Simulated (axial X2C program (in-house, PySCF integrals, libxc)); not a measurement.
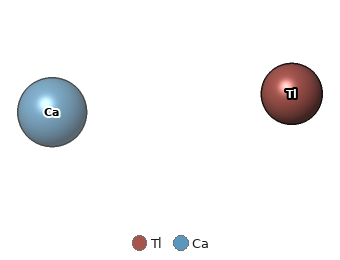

**Figure 1.** The molecule at the reference distance of 3.329 Å.

Relativistic diatomic calculation, with input and output: TlCa

System: TlCa, single determinant with M_S = 1/2 and |Λ| = 1.
Method: M06, spin-free X2C-1e, Tl dyall-cv3z, Ca dyall-cv3z (cores contracted) (axial X2C program (in-house, PySCF integrals, libxc)).

### Input
```
{"zs": [81, 20], "q": 0, "bas": ["dyall-cv3z", "dyall-cv3z"], "levels": ["PBE0", "HF", "M06"], "cc": true, "r0": 3.15, "thr": -1.0, "nmax": 90, "npts": 10, "nst": 2, "ntry": 6}
```

The line is the task of a batch: nuclear charges, charge, bases, the levels to run, a first guess of the distance and further settings. This report covers M06 without spin-orbit coupling. The log is that of the reference distance 3.329 Å.

Hardware: 1 thread of Intel Xeon (Emerald Rapids), 16 GiB of memory available, shared host.

The run was one of a batch that the task file lists, launched with:
```bash
python <driver script> task.json out
```

### The program's output
```
spin-free X2C-1e  M06
basis functions 267  fitting functions 1210  grid points 5805
iter        total energy     max residual
   1     -20930.450398597     3.79e-01
   2     -20930.467950056     6.66e-03
   3     -20930.464413157     9.37e-03
   4     -20930.470040883     3.39e-03
   5     -20930.471091047     8.05e-04
   6     -20930.471171887     3.78e-04
   7     -20930.471200573     1.73e-04
   8     -20930.471204133     8.98e-05
   9     -20930.471205101     3.87e-05
  10     -20930.471205311     1.35e-05
  11     -20930.471205334     5.52e-06
  12     -20930.471205336     1.79e-06
  13     -20930.471205336     3.92e-07
converged
one-electron -29170.06898485  Coulomb 8405.33967252  exact exchange -112.36700620  xc functional -310.88978068  nuclear repulsion 257.51489387
```

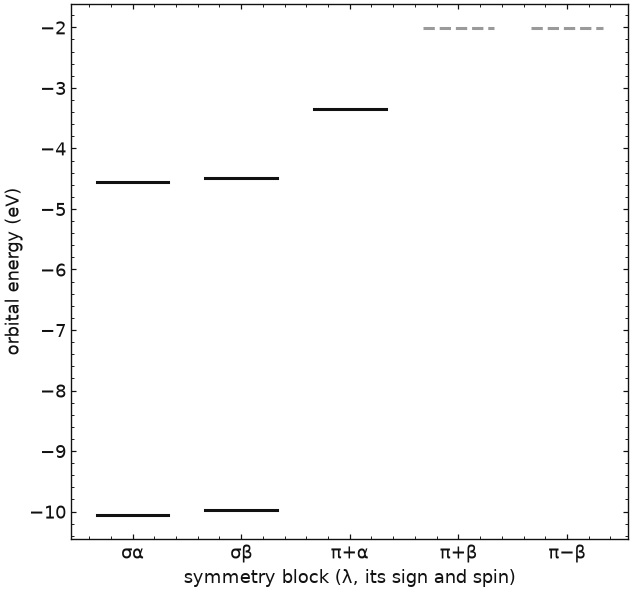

**Figure 2.** Orbital energies near the frontier at 3.33 Å, filled (solid) and empty (dashed); a label such as π−α means λ = −1 and α spin. The highest filled orbital (π+α; 72 % Tl p, 14 % Ca p) lies at −3.36 eV, the lowest empty one (π−β; 68 % Tl p, 21 % Ca p) at −2.02 eV.

### What the run reported

| quantity | value |
| --- | --- |
| outcome | not converged in a step after the SCF shown |
| largest ⟨S²⟩ along the curve | 0.75 |
| wall time | 9.4 s |
| peak memory | 1 GiB |

### Diagnosis

The SCF whose log is shown converged, but a later step did not. The run therefore gave no full result.
